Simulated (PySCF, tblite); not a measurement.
**C6H5BCl2: geometry, infrared bands and NMR shifts**

Wanted: the infrared bands and NMR shifts of C6H5BCl2 (`C=C1C=CC=C1B(Cl)Cl`), by calculation.

The runs use tblite 0.8.0 and PySCF 2.14.0, with density-fitted response routines of our own; the level of theory stands in each step. All values are computed, except where a source is named. Atoms count from 0, in the outputs and in this text.

### Step 1. Starting geometry

14 atoms, charge 0, multiplicity 1; geometry from: force field or distance geometry start.

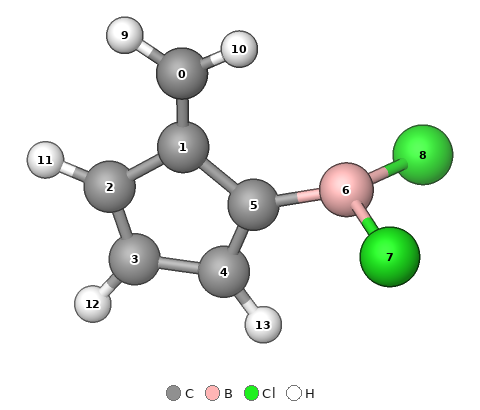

As it starts; carbon grey, boron pink, chlorine green, hydrogen white, atoms numbered.

### Step 2. Optimising the geometry with GFN2-xTB

What the job is given:

```
{"job": {"kind": "relax", "xc": "GFN2-xTB", "basis": "xTB"}, "charge": 0, "multiplicity": 1}
C     -0.699800     1.909800     0.171200
C     -0.572400     0.602500     0.084800
C     -1.686100    -0.337500     0.168300
C     -1.177500    -1.549300     0.044700
C      0.273400    -1.468800    -0.083200
C      0.643600    -0.186500    -0.069900
B      2.107000     0.387400    -0.192500
Cl     3.332800     0.085300     1.190400
Cl     2.818400     0.456000    -1.905400
H     -1.673200     2.401800     0.298100
H      0.179400     2.532000     0.109300
H     -2.754500    -0.075000     0.287000
H     -1.775300    -2.474800     0.079700
H      0.983400    -2.283400    -0.204500
```

Launch:

```bash
> OMP_NUM_THREADS=1 python probes_run.py task.json out
```

One launch serves the whole session: the jobs run in the order shown.

What it wrote:

```text
step      E/eV     max force
  0    -699.34719    2.195
  1    -699.58007    1.720
  2    -699.77216    1.053
  3    -699.87420    1.136
  4    -699.89812    0.738
  5    -699.92379    0.366
  6    -699.93032    0.223
  7    -699.93769    0.213
  8    -699.94109    0.180
  9    -699.94443    0.141
 10    -699.94760    0.139
 11    -699.95019    0.112
 12    -699.95224    0.132
 13    -699.95481    0.167
 14    -699.95826    0.178
 15    -699.96240    0.186
 16    -699.96654    0.194
 17    -699.97062    0.189
 18    -699.97476    0.216
 19    -699.97829    0.149
 20    -699.98079    0.155
 21    -699.98275    0.156
 22    -699.98456    0.119
 23    -699.98608    0.113
 24    -699.98715    0.085
 25    -699.98797    0.076
 26    -699.98895    0.075
 27    -699.99034    0.112
 28    -699.99194    0.118
 29    -699.99329    0.082
 30    -699.99430    0.081
 31    -699.99524    0.081
 32    -699.99622    0.071
 33    -699.99700    0.064
 34    -699.99753    0.061
 35    -699.99800    0.068
 36    -699.99858    0.077
 37    -699.99930    0.076
 38    -700.00017    0.088
 39    -700.00135    0.117
 40    -700.00324    0.134
 41    -700.00636    0.183
 42    -700.01043    0.233
 43    -700.01502    0.225
 44    -700.02249    0.283
 45    -700.03148    0.401
 46    -700.02810    0.616
 47    -700.04831    0.412
 48    -700.05799    0.335
 49    -700.07660    0.256
 50    -700.08693    0.516
 51    -700.09840    0.242
 52    -700.10839    0.221
 53    -700.12276    0.248
 54    -700.13357    0.279
 55    -700.14557    0.270
 56    -700.15403    0.247
 57    -700.16177    0.245
 58    -700.16685    0.260
 59    -700.17234    0.216
 60    -700.18109    0.261
 61    -700.18815    0.243
 62    -700.19441    0.179
 63    -700.19816    0.166
 64    -700.20067    0.176
 65    -700.20381    0.182
 66    -700.20758    0.159
 67    -700.21354    0.164
 68    -700.21860    0.162
 69    -700.22407    0.098
 70    -700.22495    0.112
 71    -700.22605    0.087
 72    -700.22682    0.113
 73    -700.22801    0.086
 74    -700.22869    0.060
 75    -700.22905    0.055
 76    -700.22934    0.041
 77    -700.22963    0.035
 78    -700.22985    0.039
 79    -700.23001    0.033
 80    -700.23019    0.040
 81    -700.23043    0.044
 82    -700.23082    0.043
 83    -700.23128    0.061
 84    -700.23179    0.065
 85    -700.23226    0.048
 86    -700.23260    0.041
 87    -700.23286    0.051
 88    -700.23315    0.050
 89    -700.23340    0.045
 90    -700.23367    0.034
 91    -700.23384    0.033
 92    -700.23393    0.031
 93    -700.23414    0.044
 94    -700.23431    0.041
 95    -700.23443    0.028
 96    -700.23452    0.025
 97    -700.23459    0.022
 98    -700.23466    0.020
 99    -700.23473    0.026
100    -700.23479    0.025
101    -700.23483    0.017
102    -700.23487    0.011
103    -700.23489    0.013
104    -700.23490    0.013
105    -700.23493    0.014
106    -700.23497    0.016
107    -700.23502    0.019
108    -700.23507    0.017
109    -700.23512    0.021
110    -700.23516    0.021
111    -700.23519    0.016
112    -700.23520    0.008
```

Step by step: (not every step is listed)

| step | energy from step 0 (eV) | largest force (eV/Å) |
| --- | --- | --- |
| 0 | 0.0000 | 2.1946 |
| 1 | -0.2329 | 1.7201 |
| 2 | -0.4250 | 1.0531 |
| 3 | -0.5270 | 1.1358 |
| 4 | -0.5509 | 0.7376 |
| 5 | -0.5766 | 0.3656 |
| 6 | -0.5831 | 0.2235 |
| 7 | -0.5905 | 0.2127 |
| 8 | -0.5939 | 0.1799 |
| 17 | -0.6234 | 0.1891 |
| 26 | -0.6418 | 0.0746 |
| 35 | -0.6508 | 0.0681 |
| 44 | -0.6753 | 0.2831 |
| 53 | -0.7756 | 0.2478 |
| 62 | -0.8472 | 0.1790 |
| 71 | -0.8789 | 0.0869 |
| 80 | -0.8830 | 0.0396 |
| 89 | -0.8862 | 0.0453 |
| 98 | -0.8875 | 0.0197 |
| 107 | -0.8878 | 0.0188 |
| 108 | -0.8879 | 0.0175 |
| 109 | -0.8879 | 0.0211 |
| 110 | -0.8880 | 0.0212 |
| 111 | -0.8880 | 0.0161 |
| 112 | -0.8880 | 0.0079 |

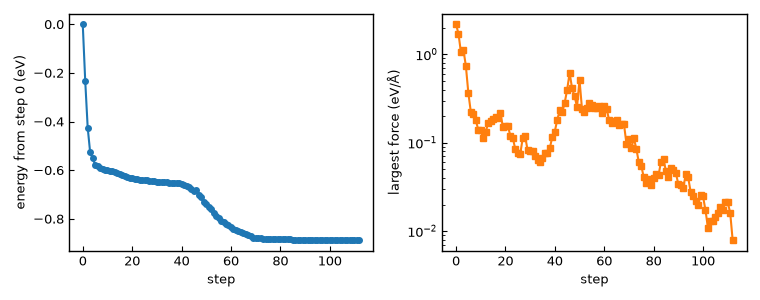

Energy and force, step by step.

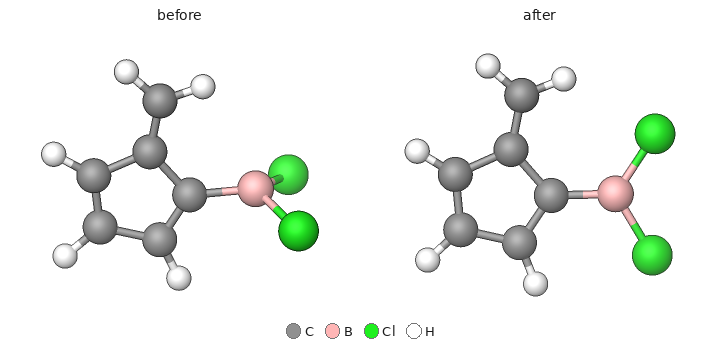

Before and after, at one scale.

Distances of close pairs at the start and the end, largest changes first:

| bond | before (Å) | after (Å) | change (Å) |
| --- | --- | --- | --- |
| B6–Cl7 | 1.873 | 1.734 | -0.138 |
| B6–Cl8 | 1.856 | 1.729 | -0.127 |
| C5–B6 | 1.577 | 1.530 | -0.047 |
| C4–C5 | 1.335 | 1.371 | +0.036 |
| C2–H11 | 1.107 | 1.074 | -0.033 |
| C2–C3 | 1.320 | 1.349 | +0.029 |
| C3–H12 | 1.102 | 1.075 | -0.028 |
| C3–C4 | 1.459 | 1.437 | -0.022 |

The next job starts from the end point, and lists it.

### Step 3. Harmonic vibrations with GFN2-xTB

What the job is given:

```
{"job": {"kind": "ir", "xc": "GFN2-xTB", "basis": "xTB"}, "charge": 0, "multiplicity": 1}
C     -0.695981     1.913363    -0.167924
C     -0.566117     0.590393    -0.032681
C     -1.668308    -0.348713     0.134803
C     -1.160755    -1.594127     0.242018
C      0.271043    -1.515281     0.148719
C      0.674329    -0.215494    -0.017227
B      2.129860     0.234201    -0.154998
Cl     3.395864    -0.949718    -0.099514
Cl     2.620015     1.878446    -0.366897
H     -1.670926     2.374110    -0.161542
H      0.152957     2.563333    -0.287638
H     -2.700819    -0.054921     0.163355
H     -1.707801    -2.509461     0.375247
H      0.925962    -2.366603     0.202112
```

What it wrote:

```text
mode    cm-1     km/mol
  1      31.7      0.07
  2     112.1      0.51
  3     134.0      1.30
  4     193.7      1.29
  5     217.9      2.69
  6     255.8      1.14
  7     368.0      0.14
  8     420.0      3.45
  9     432.8     15.96
 10     466.2      8.45
 11     627.8      0.07
 12     665.6     21.65
 13     701.6      3.44
 14     741.0     99.53
 15     782.9      3.54
 16     809.1     18.02
 17     851.3     65.79
 18     860.9      0.49
 19     876.7      0.83
 20     921.7     14.61
 21     941.3      3.35
 22    1045.3     48.42
 23    1087.6      3.76
 24    1155.1      2.52
 25    1208.0     93.05
 26    1290.5     71.26
 27    1313.4     22.12
 28    1386.7      6.25
 29    1461.2    233.59
 30    1573.3     16.68
 31    1666.3     14.00
 32    3096.6     14.40
 33    3131.9     12.19
 34    3138.9     21.53
 35    3143.0      2.46
 36    3151.9     32.40
```

Which atoms move in the most intense modes:

| cm⁻¹ | km/mol | atoms |
| --- | --- | --- |
| 741 | 99.5 | B6 82 % |
| 851 | 65.8 | B6 42 %, C5 15 % |
| 1045 | 48.4 | H12 37 %, H13 28 %, C4 12 % |
| 1208 | 93.0 | H12 18 %, C5 18 %, H13 17 %, B6 14 % |
| 1290 | 71.3 | C5 40 %, C1 25 %, C4 11 % |
| 1313 | 22.1 | C3 31 %, C4 15 %, C2 14 %, H12 12 % |
| 1461 | 233.6 | C5 40 %, C4 30 %, C2 15 % |
| 3152 | 32.4 | H11 57 %, H12 30 % |

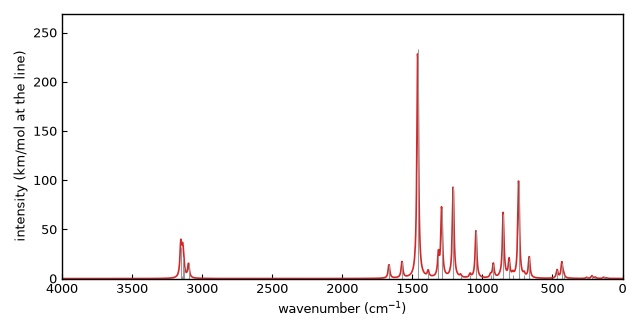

The infrared spectrum from these modes, unscaled. Lines are broadened to a width of 14 cm⁻¹ (Lorentzian).

### Step 4. NMR shieldings: PBE0/pcSseg-1

Settings changed since step 3:

```diff
@@ -1,2 +1,2 @@
-{"job": {"kind": "ir", "xc": "GFN2-xTB", "basis": "xTB"}, "charge": 0, "multiplicity": 1}
+{"job": {"kind": "nmr", "xc": "PBE0", "basis": "pcSseg-1"}, "charge": 0, "multiplicity": 1}
 C     -0.695981     1.913363    -0.167924
```

Method: GIAO PBE0/pcSseg-1 NMR shielding, non-relativistic, gas phase.

What it wrote:

```text
coarse grid: 13952 points
cycle   1  E = -1176.1708017244  dE =  1.533e+00  |g| = 3.641e-01  |ddm| = 3.852e+00
cycle   2  E = -1176.1664607085  dE =  4.341e-03  |g| = 4.054e-01  |ddm| = 8.707e-01
cycle   3  E = -1176.2057921946  dE = -3.933e-02  |g| = 1.096e-01  |ddm| = 4.457e-01
cycle   4  E = -1176.2085234515  dE = -2.731e-03  |g| = 4.812e-02  |ddm| = 1.399e-01
cycle   5  E = -1176.2091138947  dE = -5.904e-04  |g| = 1.463e-02  |ddm| = 5.298e-02
cycle   6  E = -1176.2091663166  dE = -5.242e-05  |g| = 4.474e-03  |ddm| = 1.696e-02
cycle   7  E = -1176.2091708399  dE = -4.523e-06  |g| = 1.657e-03  |ddm| = 5.396e-03
final grid: 128808 points
cycle   8  E = -1176.2584636694  dE = -4.019e-05  |g| = 7.105e-03  |ddm| = 4.367e-02
cycle   9  E = -1176.2584599435  dE =  3.726e-06  |g| = 7.703e-03  |ddm| = 1.521e-02
cycle  10  E = -1176.2584745015  dE = -1.456e-05  |g| = 2.255e-03  |ddm| = 9.135e-03
cycle  11  E = -1176.2584758367  dE = -1.335e-06  |g| = 5.573e-04  |ddm| = 2.469e-03
cycle  12  E = -1176.2584759206  dE = -8.381e-08  |g| = 1.102e-04  |ddm| = 5.809e-04
cycle  13  E = -1176.2584759230  dE = -2.447e-09  |g| = 4.913e-05  |ddm| = 1.430e-04
cycle  14  E = -1176.2584759236  dE = -6.391e-10  |g| = 9.825e-06  |ddm| = 6.160e-05
converged SCF energy = -1176.2584759236

GIAO shielding tensors (ppm)
atom      isotropic    diamagn.    paramagn.     s11        s22        s33       span
  0 C       43.738     252.067    -208.329    -49.335     16.447    164.101    213.436
  1 C       27.755     258.469    -230.714    -74.148     19.345    138.068    212.216
  2 C       41.557     250.594    -209.037    -61.258     47.862    138.065    199.323
  3 C       48.497     253.840    -205.344    -50.438     44.097    151.831    202.269
  4 C       19.989     252.926    -232.937    -85.696      8.207    137.456    223.152
  5 C       49.811     251.969    -202.158    -45.744     35.704    159.472    205.216
  6 B       52.563     191.623    -139.060     29.913     43.022     84.754     54.841
  7 Cl     731.341    1146.798    -415.457    485.720    815.092    893.211    407.491
  8 Cl     735.587    1147.772    -412.185    500.942    771.127    934.691    433.749
  9 H       25.029      29.359      -4.330     23.494     23.529     28.064      4.570
 10 H       23.879      30.876      -6.998     19.501     22.860     29.275      9.774
 11 H       24.800      31.795      -6.995     23.605     23.993     26.801      3.196
 12 H       24.812      30.698      -5.886     23.373     24.380     26.683      3.310
 13 H       23.546      31.831      -8.285     20.356     21.370     28.912      8.556
```

It took 100 s on 1 thread of AMD EPYC, shared host; peak memory 0.84 GiB.

Shifts follow as δ = σ(reference) − σ, with reference shieldings (ppm) from runs at the same level and on the same kind of geometry: ¹H TMS 31.72, ¹³C TMS 186.9, ¹¹B BF3·OEt2 100.1, ³⁵Cl HCl 950. The references are single molecules in the gas phase. Atoms listed in one row are averaged.

| atoms | environment | σ (ppm) | δ (ppm) | δ scaled to CDCl3 |
| --- | --- | --- | --- | --- |
| C4 | alkene CH | 20.0 | 166.9 | 161.0 |
| C1 | fully substituted alkene carbon | 27.8 | 159.2 | 153.4 |
| C2 | alkene CH | 41.6 | 145.4 | 140.0 |
| C0 | terminal =CH2 carbon | 43.7 | 143.2 | 137.8 |
| C3 | alkene CH | 48.5 | 138.4 | 133.2 |
| C5 | fully substituted alkene carbon | 49.8 | 137.1 | 131.9 |
| H13 | hydrogen on an alkene CH | 23.55 | 8.17 | 7.81 |
| H10 | hydrogen on a terminal =CH2 carbon | 23.88 | 7.84 | 7.50 |
| H11 | hydrogen on an alkene CH | 24.80 | 6.92 | 6.63 |
| H12 | hydrogen on an alkene CH | 24.81 | 6.91 | 6.62 |
| H9 | hydrogen on a terminal =CH2 carbon | 25.03 | 6.69 | 6.41 |
| B6 | boron bonded to C, 2 Cl | 52.6 | 47.5 | – |
| Cl7, Cl8 | chlorine bonded to B | 733 | 216 | – |

The scaled column applies a straight-line fit of computed shieldings to shifts measured in CDCl3, with any fitted terms for Cl, Br or S neighbours (root-mean-square error 0.16 ppm for H, 1.9 ppm for C).

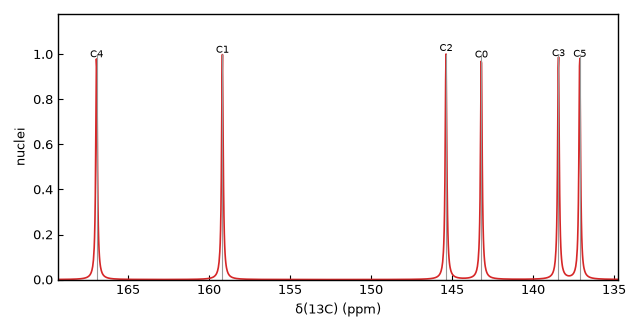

¹³C lines at the computed shifts, without couplings. Lines are broadened to a width of 0.12 ppm (Lorentzian).

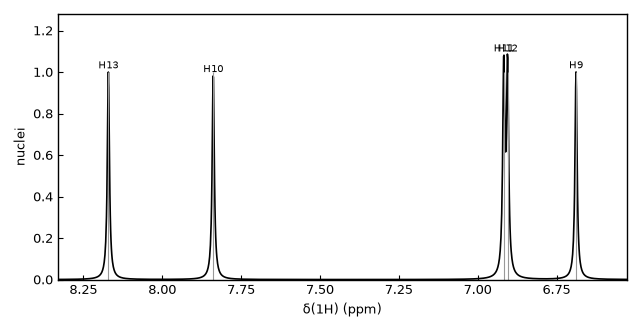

¹H lines at the computed shifts, without couplings. Lines are broadened to a width of 0.01 ppm (Lorentzian).

The run also stored atomic charges by several schemes (e):

| atoms | Mulliken | IAO | Hirshfeld | ESP fit |
| --- | --- | --- | --- | --- |
| C0 | 0.04 | -0.23 | -0.04 | -0.42 |
| C1 | -0.36 | 0.02 | 0.00 | 0.25 |
| C2 | 0.00 | -0.14 | -0.04 | -0.34 |
| C3 | -0.05 | -0.17 | -0.05 | -0.11 |
| C4 | -0.05 | -0.08 | -0.02 | -0.12 |
| C5 | -0.23 | -0.19 | -0.12 | -0.06 |
| B6 | 0.56 | 0.10 | 0.14 | 0.14 |
| Cl7, Cl8 | -0.21 | -0.06 | -0.06 | -0.12 |

Hirshfeld charges:

C0 -0.04; C1 0.00; C2 -0.04; C3 -0.05; C4 -0.02; C5 -0.12; B6 0.14; Cl7 -0.07; Cl8 -0.05; H9 0.06; H10 0.04; H11 0.06; H12 0.06; H13 0.05

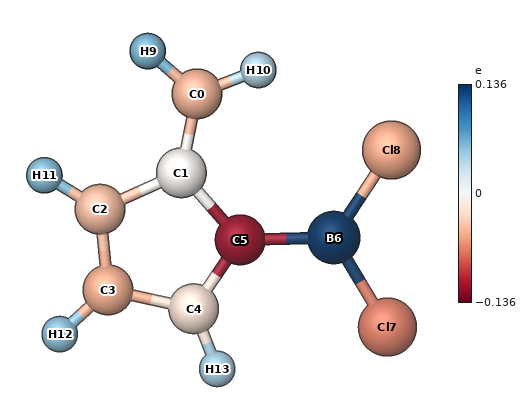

Hirshfeld charges, as colours on the atoms.

Mayer bond orders: C0–C1 1.87, C1–C2 1.10, C2–C3 1.65, C3–C4 1.17, C4–C5 1.60, C5–B6 1.07, B6–Cl7 1.09, B6–Cl8 1.09, C5–C1 1.03.

Ring of atoms C1, C2, C3, C4, C5: NICS(0) 0.5, NICS(1) -4.7, NICS(1)zz -6.4 ppm (means of both faces).

### Step 5. Results

| quantity | value |
| --- | --- |
| strongest single infrared mode (GFN2-xTB) | 1461 cm⁻¹, 234 km/mol |
| zero-point energy (GFN2-xTB) | 57.6 kcal/mol |
| ¹³C shifts against TMS (PBE0/pcSseg-1) | 166.9, 159.2, 145.4, 143.2, 138.4, 137.1 ppm |
| ¹H shifts against TMS (PBE0/pcSseg-1) | 8.17, 7.84, 6.92, 6.91, 6.69 ppm |
| ¹¹B shifts against BF3·OEt2 (PBE0/pcSseg-1) | 47.5 ppm |
| ³⁵Cl shifts against HCl (PBE0/pcSseg-1, means over atoms taken as alike) | 216 ppm |

What this shows: The optimisation took 112 steps and gained 0.888 eV; among the close pairs (by a distance rule), B6–Cl7 changed most, from 1.873 to 1.734 Å. No mode is imaginary among the 36: a minimum at this level. The strongest single mode, at 1461 cm⁻¹, is carried by C5, C4, C2. GFN2-xTB is a fitted tight-binding method: band positions and strengths are rough. Its intensities can rank the bands wrongly. At PBE0/pcSseg-1: The widest tensor belongs to Cl7, Cl8: span 421 ppm, with a paramagnetic part of -414 ppm.
